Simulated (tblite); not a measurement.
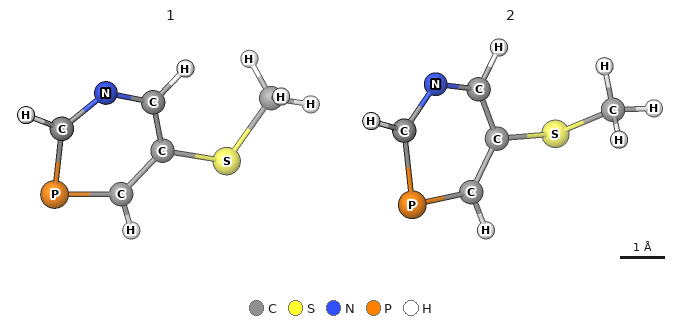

Two geometries of C5H6NPS, drawn at one scale. One is the start of a relaxation, the other its converged end. A ball-and-stick model, seen at a tilt.

These are results of GFN2-xTB geometry optimisation, gas phase in tblite 0.8.0, not measurements. 

Question: Which geometry has the lower energy?

Answer: Structure 1 is the relaxed one. The atom that moves furthest after the best rigid fit is an H atom (1.07 Å). Largest moves by element: H 1.07 Å, S 0.88 Å, P 0.64 Å, C 0.61 Å, N 0.37 Å. Near-neighbour distances that change, for instance: C–P 1.837 → 1.731 Å, C–P 1.826 → 1.748 Å, C–N 1.354 → 1.309 Å, C–S 1.803 → 1.765 Å. Bond angles that change, for instance: C–S–C 100.0° → 104.9°, C–C–N 129.0° → 124.9°, S–C–H 109.1° → 105.2°. Groups turn about C–S by about 60°. Over 105 geometry steps the energy falls by 10.7 kcal/mol. The run took 0.57 s on 1 thread of Arm Neoverse V2 (shared host).
